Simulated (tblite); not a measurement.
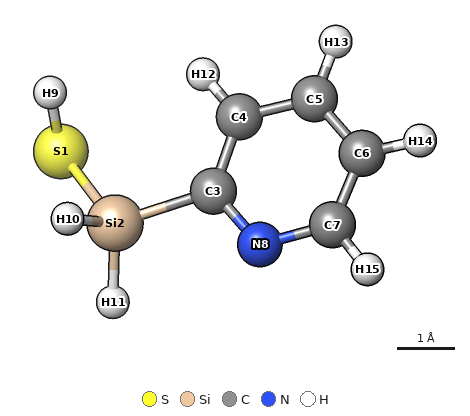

The structure as given in the input (ball-and-stick view, seen at a tilt; atoms are numbered from 1 in the order of the input). Bond lengths as drawn: C–C 1.38 to 1.41 Å, C–H 1.07 to 1.09 Å, C–N 1.36 Å, C–Si 1.86 Å, H–S 1.34 Å, H–Si 1.47 to 1.50 Å and S–Si 2.16 Å.

**Geometry relaxation of C₅H₇NSSi**

C₅H₇NSSi, SMILES S[SiH2]c1ccccn1, computed with GFN2-xTB geometry optimisation, gas phase (tblite 0.8.0).

Input file:
```
{"job": {"xc": "GFN2-xTB", "basis": "xTB", "kind": "relax"}, "charge": 0, "multiplicity": 1}
S      3.266900     0.555700     1.082900
Si     2.099800    -0.852200    -0.074100
C      0.307600    -0.370500    -0.100100
C     -0.154500     0.941200     0.121200
C     -1.522900     1.194800     0.078200
C     -2.410800     0.165400    -0.222600
C     -1.883700    -1.091600    -0.446400
N     -0.557600    -1.376100    -0.389400
H      3.244900     1.529400     0.166300
H      2.677900    -0.849900    -1.430800
H      2.306700    -2.197200     0.548300
H      0.525000     1.743200     0.361700
H     -1.898600     2.202500     0.263200
H     -3.470100     0.340200    -0.273400
H     -2.535100    -1.927100    -0.671500
```

The first line tells a small driver script what to run in tblite; the rest is the geometry in Å.

Launch command:
```bash
OMP_NUM_THREADS=1 python <driver script> task.json out
```

Log:
```
step      E/eV     max force
  0    -603.24850    1.803
  1    -603.33845    0.420
  2    -603.34872    0.231
  3    -603.35436    0.237
  4    -603.35712    0.202
  5    -603.36095    0.127
  6    -603.36243    0.094
  7    -603.36368    0.090
  8    -603.36432    0.070
  9    -603.36481    0.053
 10    -603.36520    0.048
 11    -603.36557    0.052
 12    -603.36584    0.044
 13    -603.36603    0.040
 14    -603.36603    0.040
 15    -603.36612    0.032
 16    -603.36629    0.025
 17    -603.36633    0.020
 18    -603.36641    0.019
 19    -603.36648    0.025
 20    -603.36657    0.028
 21    -603.36667    0.033
 22    -603.36678    0.034
 23    -603.36690    0.029
 24    -603.36700    0.031
 25    -603.36710    0.026
 26    -603.36723    0.037
 27    -603.36737    0.042
 28    -603.36750    0.031
 29    -603.36760    0.023
 30    -603.36769    0.025
 31    -603.36779    0.036
 32    -603.36792    0.040
 33    -603.36806    0.029
 34    -603.36817    0.024
 35    -603.36827    0.032
 36    -603.36837    0.034
 37    -603.36848    0.033
 38    -603.36857    0.025
 39    -603.36863    0.021
 40    -603.36870    0.026
 41    -603.36880    0.034
 42    -603.36894    0.034
 43    -603.36907    0.027
 44    -603.36919    0.026
 45    -603.36930    0.025
 46    -603.36940    0.034
 47    -603.36953    0.035
 48    -603.36970    0.037
 49    -603.36996    0.041
 50    -603.37038    0.056
 51    -603.37102    0.078
 52    -603.37184    0.087
 53    -603.37274    0.086
 54    -603.37371    0.086
 55    -603.37470    0.084
 56    -603.37557    0.091
 57    -603.37558    0.192
 58    -603.37727    0.116
 59    -603.37810    0.058
 60    -603.37906    0.061
 61    -603.38085    0.140
 62    -603.38208    0.095
 63    -603.38301    0.084
 64    -603.38425    0.104
 65    -603.38549    0.085
 66    -603.38625    0.081
 67    -603.38777    0.080
 68    -603.38825    0.059
 69    -603.38925    0.048
 70    -603.38974    0.055
 71    -603.39006    0.041
 72    -603.39025    0.044
 73    -603.39043    0.045
 74    -603.39063    0.041
 75    -603.39088    0.051
 76    -603.39120    0.055
 77    -603.39165    0.076
 78    -603.39209    0.059
 79    -603.39232    0.036
 80    -603.39242    0.025
 81    -603.39252    0.025
 82    -603.39262    0.037
 83    -603.39275    0.053
 84    -603.39288    0.035
 85    -603.39303    0.033
 86    -603.39314    0.025
 87    -603.39324    0.025
 88    -603.39335    0.024
 89    -603.39347    0.027
 90    -603.39363    0.031
 91    -603.39382    0.035
 92    -603.39389    0.034
 93    -603.39402    0.027
 94    -603.39407    0.022
 95    -603.39414    0.015
 96    -603.39417    0.014
 97    -603.39421    0.015
 98    -603.39423    0.014
 99    -603.39427    0.012
100    -603.39430    0.012
101    -603.39434    0.014
102    -603.39437    0.015
103    -603.39440    0.016
104    -603.39443    0.015
105    -603.39445    0.015
106    -603.39448    0.014
107    -603.39451    0.017
108    -603.39458    0.020
109    -603.39468    0.025
110    -603.39479    0.023
111    -603.39488    0.023
112    -603.39496    0.023
113    -603.39505    0.026
114    -603.39513    0.027
115    -603.39520    0.021
116    -603.39524    0.013
117    -603.39526    0.010
118    -603.39528    0.008
119    -603.39529    0.008
120    -603.39530    0.008
121    -603.39531    0.008
122    -603.39532    0.010
123    -603.39533    0.009
124    -603.39534    0.007
125    -603.39535    0.007
126    -603.39536    0.008
127    -603.39537    0.006
128    -603.39537    0.005
129    -603.39537    0.004
130    -603.39538    0.004
```

Trajectory as extended XYZ (Å, eV, eV/Å), 12 frames, from step=0 to step=130:
```
15
Properties=species:S:1:pos:R:3:forces:R:3 step=0 energy=-603.24850
S     3.2669    0.5557    1.0829   -0.0850   0.1070  -0.2180
Si    2.0998   -0.8522   -0.0741    0.8760  -1.0520  -0.0010
C     0.3076   -0.3705   -0.1001   -1.7860  -0.0360  -0.2430
C    -0.1545    0.9412    0.1212   -0.5030  -0.5550   0.0050
C    -1.5229    1.1948    0.0782    0.0900   0.1800  -0.0700
C    -2.4108    0.1654   -0.2226    0.5250   0.2140   0.1120
C    -1.8837   -1.0916   -0.4464    1.5760  -0.4200   0.0780
N    -0.5576   -1.3761   -0.3894   -0.8180   1.2940   0.2200
H     3.2449    1.5294    0.1663    0.0220  -0.1640   0.1810
H     2.6779   -0.8499   -1.4308   -0.1000   0.0810   0.1910
H     2.3067   -2.1972    0.5483   -0.0940   0.7280  -0.1850
H     0.5250    1.7432    0.3617    0.1140  -0.0610  -0.0110
H    -1.8986    2.2025    0.2632    0.1290  -0.2860  -0.0440
H    -3.4701    0.3402   -0.2734   -0.1160   0.0090   0.0050
H    -2.5351   -1.9271   -0.6715    0.1700  -0.0390  -0.0180
15
Properties=species:S:1:pos:R:3:forces:R:3 step=11 energy=-603.36557
S     3.2454    0.5330    1.0672    0.0030  -0.0160   0.0050
Si    2.0982   -0.8834   -0.0967   -0.0200   0.0480   0.0000
C     0.2782   -0.3589   -0.1087    0.0050   0.0080  -0.0210
C    -0.1698    0.9385    0.1309    0.0040  -0.0200   0.0170
C    -1.5281    1.2074    0.0773    0.0210  -0.0180  -0.0210
C    -2.3981    0.1698   -0.2178    0.0150   0.0130   0.0030
C    -1.8597   -1.0908   -0.4408    0.0180   0.0020   0.0070
N    -0.5676   -1.3494   -0.3901    0.0140   0.0320  -0.0060
H     3.2433    1.5123    0.1750   -0.0020   0.0010  -0.0050
H     2.6666   -0.8375   -1.4413   -0.0190  -0.0140  -0.0170
H     2.3004   -2.1505    0.5785   -0.0100  -0.0090   0.0280
H     0.5419    1.7176    0.3660   -0.0390  -0.0090   0.0020
H    -1.8981    2.2077    0.2591    0.0010  -0.0340  -0.0010
H    -3.4642    0.3309   -0.2732    0.0160  -0.0030   0.0060
H    -2.4928   -1.9390   -0.6718   -0.0080   0.0180   0.0030
15
Properties=species:S:1:pos:R:3:forces:R:3 step=23 energy=-603.36690
S     3.2563    0.5305    1.0631    0.0000  -0.0120  -0.0140
Si    2.0989   -0.8797   -0.0963   -0.0100  -0.0050  -0.0160
C     0.2818   -0.3526   -0.1166    0.0060  -0.0090   0.0010
C    -0.1695    0.9403    0.1328   -0.0040   0.0040   0.0110
C    -1.5272    1.2059    0.0765   -0.0070  -0.0090  -0.0030
C    -2.3940    0.1674   -0.2191   -0.0160   0.0080  -0.0030
C    -1.8539   -1.0909   -0.4471    0.0080  -0.0010   0.0140
N    -0.5607   -1.3441   -0.4035    0.0030   0.0010   0.0010
H     3.2440    1.5148    0.1765   -0.0020   0.0040  -0.0040
H     2.6509   -0.8552   -1.4491    0.0060  -0.0070   0.0130
H     2.2862   -2.1418    0.5949    0.0000   0.0070   0.0100
H     0.5331    1.7224    0.3782    0.0240   0.0070   0.0020
H    -1.9001    2.2029    0.2626   -0.0120   0.0080   0.0060
H    -3.4597    0.3265   -0.2690   -0.0190  -0.0030  -0.0020
H    -2.4907   -1.9384   -0.6707    0.0240   0.0060  -0.0150
15
Properties=species:S:1:pos:R:3:forces:R:3 step=35 energy=-603.36827
S     3.2900    0.5202    1.0310    0.0020   0.0110  -0.0040
Si    2.0967   -0.8821   -0.0985    0.0090  -0.0010   0.0190
C     0.2854   -0.3375   -0.1176    0.0060   0.0120  -0.0030
C    -0.1750    0.9503    0.1443    0.0100  -0.0040   0.0090
C    -1.5354    1.2070    0.0892    0.0090  -0.0060  -0.0100
C    -2.3940    0.1645   -0.2177   -0.0020   0.0040  -0.0080
C    -1.8434   -1.0871   -0.4604   -0.0140   0.0090   0.0060
N    -0.5491   -1.3318   -0.4175   -0.0060   0.0230   0.0010
H     3.2366    1.5234    0.1673   -0.0080  -0.0010  -0.0110
H     2.6469   -0.9079   -1.4516   -0.0070  -0.0020   0.0100
H     2.2615   -2.1241    0.6344    0.0030  -0.0050  -0.0040
H     0.5249    1.7339    0.3968   -0.0040  -0.0080  -0.0040
H    -1.9180    2.2005    0.2806    0.0130  -0.0270   0.0100
H    -3.4612    0.3160   -0.2672   -0.0050  -0.0060  -0.0020
H    -2.4702   -1.9371   -0.6997   -0.0060   0.0020  -0.0080
15
Properties=species:S:1:pos:R:3:forces:R:3 step=47 energy=-603.36953
S     3.3219    0.5337    0.9892   -0.0190   0.0060   0.0010
Si    2.0973   -0.8891   -0.0792   -0.0120   0.0190   0.0030
C     0.2907   -0.3279   -0.1147   -0.0130   0.0020   0.0020
C    -0.1766    0.9544    0.1591    0.0050   0.0020   0.0090
C    -1.5386    1.2055    0.1059    0.0110  -0.0160   0.0030
C    -2.3923    0.1656   -0.2237    0.0020  -0.0030   0.0140
C    -1.8348   -1.0791   -0.4853    0.0010   0.0050  -0.0110
N    -0.5399   -1.3192   -0.4351   -0.0050  -0.0030   0.0060
H     3.2070    1.5316    0.1248   -0.0040  -0.0040  -0.0060
H     2.6344   -0.9650   -1.4334    0.0090  -0.0050  -0.0330
H     2.2502   -2.1168    0.6795    0.0070   0.0050   0.0200
H     0.5175    1.7402    0.4193    0.0100  -0.0050   0.0170
H    -1.9256    2.1920    0.3239    0.0120  -0.0270  -0.0180
H    -3.4607    0.3105   -0.2711    0.0030   0.0060  -0.0050
H    -2.4549   -1.9284   -0.7457   -0.0050   0.0180  -0.0010
15
Properties=species:S:1:pos:R:3:forces:R:3 step=59 energy=-603.37810
S     3.3355    0.6663    0.7631    0.0160   0.0080  -0.0370
Si    2.1015   -0.9276   -0.0090   -0.0230   0.0530   0.0000
C     0.3093   -0.3351   -0.0842   -0.0270  -0.0050  -0.0250
C    -0.1622    0.9217    0.2815   -0.0180  -0.0060   0.0210
C    -1.5219    1.1784    0.2111   -0.0120   0.0090  -0.0050
C    -2.3651    0.1795   -0.2450   -0.0010  -0.0010  -0.0180
C    -1.7986   -1.0314   -0.6207   -0.0220   0.0080  -0.0020
N    -0.5085   -1.2847   -0.5354   -0.0330  -0.0160  -0.0170
H     3.0210    1.5647   -0.1614    0.0180  -0.0190   0.0230
H     2.5565   -1.2467   -1.3583    0.0430  -0.0250   0.0290
H     2.2614   -1.9961    0.9637    0.0340   0.0170  -0.0190
H     0.5247    1.6817    0.6227    0.0140  -0.0080   0.0410
H    -1.9197    2.1394    0.5063    0.0240   0.0080  -0.0020
H    -3.4308    0.3354   -0.3117    0.0000  -0.0070  -0.0120
H    -2.4077   -1.8377   -1.0094   -0.0120  -0.0150   0.0220
15
Properties=species:S:1:pos:R:3:forces:R:3 step=70 energy=-603.38974
S     3.3454    0.7718    0.5046    0.0090  -0.0160  -0.0020
Si    2.1072   -0.9376    0.0455    0.0070   0.0020  -0.0140
C     0.3095   -0.3605   -0.0713   -0.0090  -0.0250  -0.0060
C    -0.1657    0.8551    0.4124   -0.0120   0.0010  -0.0170
C    -1.5148    1.1481    0.2986   -0.0080  -0.0390   0.0180
C    -2.3506    0.2083   -0.2818   -0.0060   0.0050  -0.0250
C    -1.7857   -0.9741   -0.7419   -0.0080  -0.0090   0.0200
N    -0.5000   -1.2502   -0.6438   -0.0150  -0.0080  -0.0010
H     2.8682    1.5883   -0.4242   -0.0020  -0.0200  -0.0130
H     2.5488   -1.5157   -1.2188   -0.0150   0.0310   0.0150
H     2.3324   -1.8130    1.1867   -0.0080   0.0140   0.0020
H     0.5156    1.5553    0.8715    0.0090   0.0230   0.0110
H    -1.9066    2.0875    0.6620   -0.0040   0.0010   0.0100
H    -3.4114    0.3840   -0.3782    0.0170   0.0110  -0.0120
H    -2.3969   -1.7392   -1.2079    0.0460   0.0280   0.0110
15
Properties=species:S:1:pos:R:3:forces:R:3 step=82 energy=-603.39262
S     3.3571    0.8070    0.3409   -0.0160   0.0070  -0.0090
Si    2.1122   -0.9381    0.0822   -0.0050  -0.0150   0.0340
C     0.3126   -0.3723   -0.0491   -0.0060   0.0090   0.0020
C    -0.1718    0.8175    0.4877    0.0080   0.0030   0.0010
C    -1.5167    1.1204    0.3576    0.0040  -0.0010   0.0090
C    -2.3379    0.2252   -0.3082    0.0140   0.0030   0.0130
C    -1.7658   -0.9382   -0.8058    0.0010   0.0020   0.0000
N    -0.4857   -1.2300   -0.6818    0.0110   0.0140   0.0050
H     2.7813    1.5574   -0.5882    0.0170  -0.0120   0.0010
H     2.5225   -1.6279   -1.1324   -0.0060  -0.0070  -0.0060
H     2.3527   -1.6897    1.3075    0.0050   0.0080  -0.0290
H     0.5005    1.4926    0.9974   -0.0070  -0.0080   0.0040
H    -1.9128    2.0368    0.7721   -0.0200   0.0010  -0.0190
H    -3.3909    0.4230   -0.4371    0.0010  -0.0160  -0.0010
H    -2.3618   -1.6756   -1.3293   -0.0010   0.0110  -0.0040
15
Properties=species:S:1:pos:R:3:forces:R:3 step=94 energy=-603.39407
S     3.3592    0.8242    0.2039    0.0090  -0.0070   0.0150
Si    2.1134   -0.9371    0.1165   -0.0050   0.0190   0.0090
C     0.3153   -0.3697   -0.0179    0.0040  -0.0080  -0.0070
C    -0.1861    0.7925    0.5616   -0.0020   0.0030  -0.0040
C    -1.5271    1.1007    0.4050    0.0000  -0.0010   0.0080
C    -2.3267    0.2356   -0.3239   -0.0030   0.0010  -0.0070
C    -1.7386   -0.9017   -0.8599    0.0040   0.0040  -0.0070
N    -0.4614   -1.1958   -0.7147   -0.0090  -0.0170  -0.0070
H     2.7388    1.5125   -0.7428    0.0010  -0.0030  -0.0130
H     2.4826   -1.7258   -1.0488    0.0000  -0.0020  -0.0150
H     2.3871   -1.5928    1.3871    0.0080  -0.0010   0.0120
H     0.4721    1.4417    1.1199   -0.0020   0.0110   0.0070
H    -1.9398    1.9987    0.8425   -0.0040   0.0050   0.0010
H    -3.3759    0.4365   -0.4775    0.0020  -0.0010   0.0110
H    -2.3173   -1.6115   -1.4376   -0.0040  -0.0010  -0.0020
15
Properties=species:S:1:pos:R:3:forces:R:3 step=106 energy=-603.39448
S     3.3605    0.8254    0.1952    0.0020   0.0120   0.0010
Si    2.1128   -0.9340    0.1261   -0.0070  -0.0050  -0.0050
C     0.3135   -0.3685   -0.0115   -0.0010  -0.0020  -0.0030
C    -0.1917    0.7907    0.5715    0.0040  -0.0060   0.0050
C    -1.5329    1.0976    0.4122    0.0060  -0.0020   0.0030
C    -2.3282    0.2360   -0.3258    0.0030  -0.0010   0.0020
C    -1.7354   -0.8956   -0.8692    0.0010   0.0070  -0.0060
N    -0.4587   -1.1899   -0.7193   -0.0030  -0.0040   0.0030
H     2.7537    1.4865   -0.7797    0.0120   0.0050  -0.0050
H     2.4729   -1.7260   -1.0410    0.0010  -0.0010   0.0050
H     2.4027   -1.5783    1.3996   -0.0110  -0.0010  -0.0020
H     0.4634    1.4375    1.1369   -0.0070   0.0030  -0.0020
H    -1.9490    1.9924    0.8539    0.0000  -0.0050  -0.0010
H    -3.3779    0.4348   -0.4783    0.0040  -0.0010   0.0010
H    -2.3100   -1.6005   -1.4572   -0.0030  -0.0010   0.0030
15
Properties=species:S:1:pos:R:3:forces:R:3 step=118 energy=-603.39528
S     3.3718    0.8279    0.2111   -0.0030   0.0060   0.0010
Si    2.1077   -0.9202    0.1288    0.0010  -0.0020   0.0050
C     0.3078   -0.3597   -0.0142    0.0020   0.0010   0.0010
C    -0.2038    0.7923    0.5769    0.0000  -0.0010   0.0020
C    -1.5472    1.0909    0.4217    0.0020   0.0020   0.0010
C    -2.3376    0.2296   -0.3217    0.0000   0.0010   0.0000
C    -1.7382   -0.8938   -0.8744    0.0020   0.0030  -0.0010
N    -0.4598   -1.1818   -0.7266    0.0020   0.0040  -0.0040
H     2.8560    1.4557   -0.8357   -0.0020  -0.0070   0.0010
H     2.4736   -1.7140   -1.0345    0.0060  -0.0030  -0.0040
H     2.3844   -1.5641    1.4056   -0.0040   0.0020  -0.0030
H     0.4473    1.4409    1.1449    0.0000  -0.0020  -0.0030
H    -1.9687    1.9794    0.8704   -0.0030   0.0010   0.0010
H    -3.3887    0.4225   -0.4715    0.0010   0.0010   0.0010
H    -2.3090   -1.5975   -1.4674   -0.0030  -0.0040   0.0020
15
Properties=species:S:1:pos:R:3:forces:R:3 step=130 energy=-603.39538
S     3.3641    0.8368    0.1994   -0.0010  -0.0020  -0.0020
Si    2.1083   -0.9182    0.1332    0.0000   0.0020  -0.0020
C     0.3077   -0.3602   -0.0127    0.0000  -0.0010   0.0000
C    -0.2058    0.7870    0.5865   -0.0010  -0.0010   0.0000
C    -1.5486    1.0872    0.4294    0.0000   0.0010  -0.0010
C    -2.3368    0.2318   -0.3233    0.0010   0.0000  -0.0010
C    -1.7361   -0.8879   -0.8819   -0.0010  -0.0020   0.0000
N    -0.4580   -1.1770   -0.7330    0.0010   0.0000  -0.0020
H     2.8581    1.4382   -0.8674    0.0000  -0.0010   0.0020
H     2.4785   -1.7211   -1.0230    0.0010   0.0020   0.0030
H     2.3854   -1.5492    1.4160    0.0000   0.0000   0.0010
H     0.4438    1.4307    1.1613    0.0010   0.0000  -0.0010
H    -1.9720    1.9718    0.8839    0.0010   0.0010   0.0000
H    -3.3871    0.4269   -0.4759   -0.0010  -0.0020   0.0030
H    -2.3059   -1.5889   -1.4791   -0.0010   0.0010  -0.0020
```

Key numbers:

| quantity | value |
| --- | --- |
| outcome | converged |
| total energy | −603.3954 eV |
| hardware | 1 CPU thread, shared host |
| wall time | 2 s |
| peak memory | 0.2 GiB |

Hardware used: one thread of Intel Xeon Platinum 8259CL. The machine was shared with other jobs.
